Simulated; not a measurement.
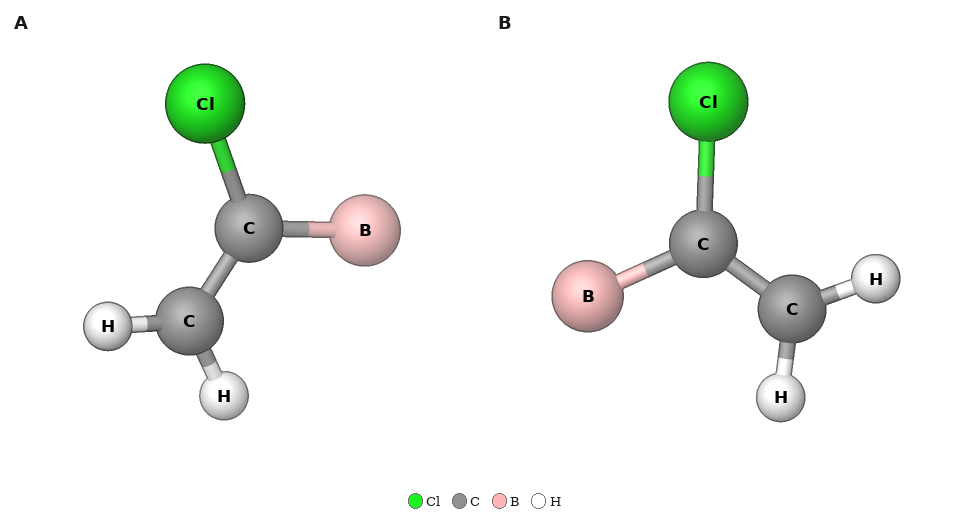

Depth is shown by fading: the farther an atom, the more it takes the colour of the background. The computed structure is the end point of a PBE0-D4/def2-TZVP optimisation. No frequency run is at hand to confirm it as a minimum.

Q: Are A and B the same structure? If not, how do they differ?

A: Yes. They are the same structure, C2H2BCl, seen from two directions. With point group Cs it is achiral, so its mirror image would be the same too.

Time and hardware: the PBE0-D4/def2-TZVP run behind this (6 atoms in its input) needed 30 s of wall time on 2 threads of Intel Xeon. The host was shared, and the program was a development build.
